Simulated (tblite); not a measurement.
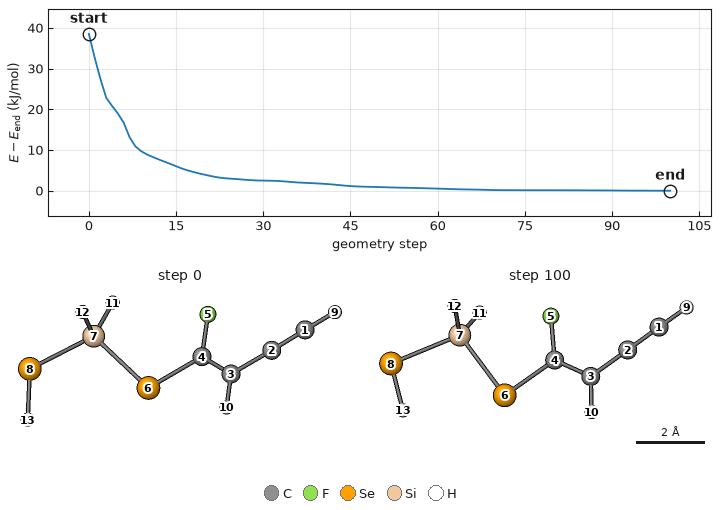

First and last geometry of a relaxation of C4H5FSe2Si, with the history of the run. The picture is a ball-and-stick view, seen at a tilt.

All numbers below come from tblite, GFN2-xTB geometry optimisation, gas phase. 

### Read the history and describe the run.

It converged. Over 100 geometry steps the energy falls by 38.5 kJ/mol. The largest move after the best rigid fit is that of F5, 0.60 Å. Largest moves by element: F 0.60 Å, H 0.53 Å, Se 0.31 Å, C 0.26 Å, Si 0.19 Å. Among the contacts that change: Se8–H13 1.540 → 1.437 Å, C2–C3 1.450 → 1.405 Å, C4–F5 1.376 → 1.347 Å, C3–C4 1.308 → 1.335 Å. Bond angles that change, for instance: Si7–Se8–H13 112.2° → 96.8°, C4–Se6–Si7 108.9° → 95.5°, H11–Si7–H12 106.5° → 113.7°. Among other motions, groups turn about Si7–Se8 by about 25°.

Time and hardware: the GFN2-xTB geometry optimisation behind this (13 atoms in its input) took 0.68 s of wall time on one thread of Arm Neoverse V2, with a peak memory of 0.17 GiB. The host was shared with other jobs, which can slow a run.
